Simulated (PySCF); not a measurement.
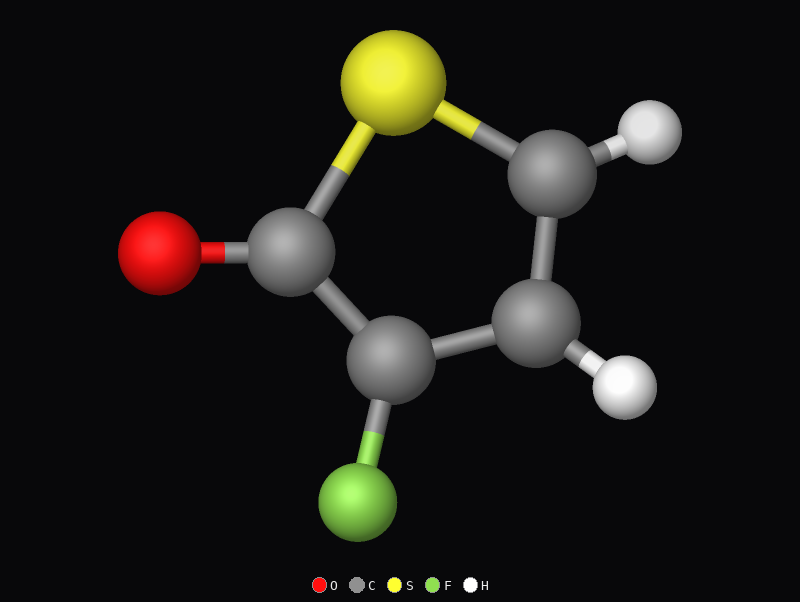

State: charge −1, singlet. Geometry: a frame of a GFN2-xTB molecular-dynamics simulation, not a minimum. Properties computed with PBE0/def2-SVPD, gas phase (PySCF 2.14.0).

Predict the main results.

The species is C4H2FOS(-) (`[O-]c1sccc1F`).
- HOMO energy (Kohn–Sham orbital): −0.31 eV
- mean static polarisability: 80.3 bohr³

The TDDFT PBE0/def2-SVPD run behind this (9 atoms in its input) took 13 s (wall time) on one thread of Arm Neoverse V2, with a peak memory of 0.74 GiB. The host was shared with other jobs, which can slow a run.
